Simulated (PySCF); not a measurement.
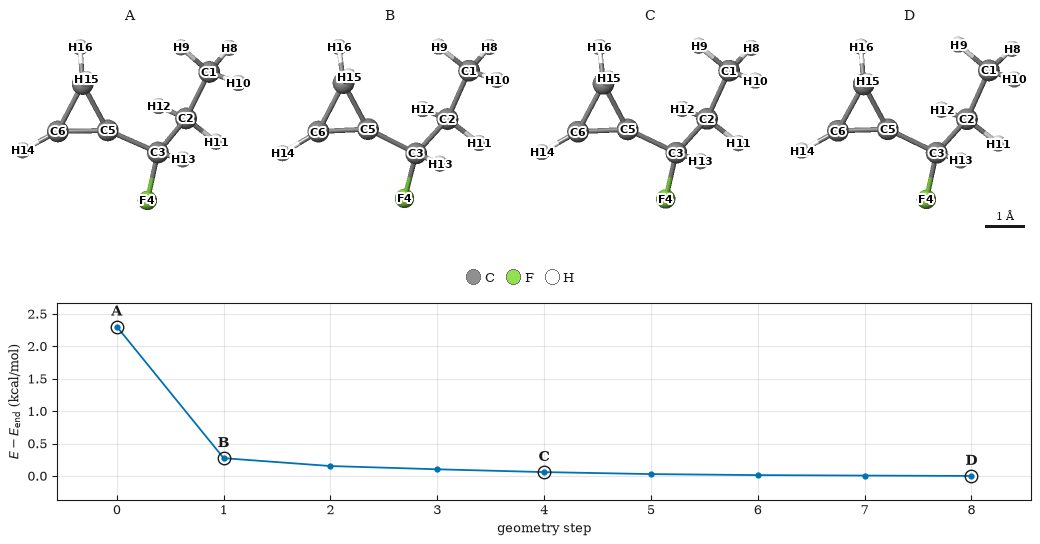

Frames of a relaxation of C₆H₉F, marked on the history of the run. Style: ball-and-stick. Shown at a tilt.

The start comes from GFN2-xTB. Its atoms were then displaced at random by about 0.01 Å.

All numbers below come from PBE0-D3(BJ)/def2-SVP geometry optimisation, gas phase in PySCF. 

What happens along the run?

The energy falls by 2.30 kcal/mol in 8 geometry steps. The atom that moves furthest after the best rigid fit is an H atom (0.18 Å). By element the largest moves are H 0.18 Å, F 0.09 Å, C 0.07 Å. Some distances before and after: C–H 1.050 → 1.086 Å, C–H 1.076 → 1.103 Å, C–C 1.496 → 1.519 Å, C–C 1.516 → 1.500 Å. Among the angles between lasting bonds that change: F–C–C 106.6° → 109.3°, C–C–C 153.0° → 150.3°, C–C–C 111.5° → 114.0°. From step 0 to 1: the F atom moves most (0.19 Å), energy −2.03 kcal/mol. From step 1 to 4: an H atom moves most (0.07 Å), energy −0.21 kcal/mol. From step 4 to 8: an H atom moves most (0.10 Å), energy −0.06 kcal/mol.

```tsv
step	E − E(0), kcal/mol
0	0.00
1	-2.03
2	-2.15
3	-2.20
4	-2.24
5	-2.27
6	-2.29
7	-2.30
8	-2.30
```

Cost: the PBE0-D3(BJ)/def2-SVP geometry optimisation behind this (16 atoms in its input) needed 76 s of wall time on one thread of Arm Neoverse V2, with a peak memory of 0.62 GiB. The host was shared with other jobs, which can slow a run.
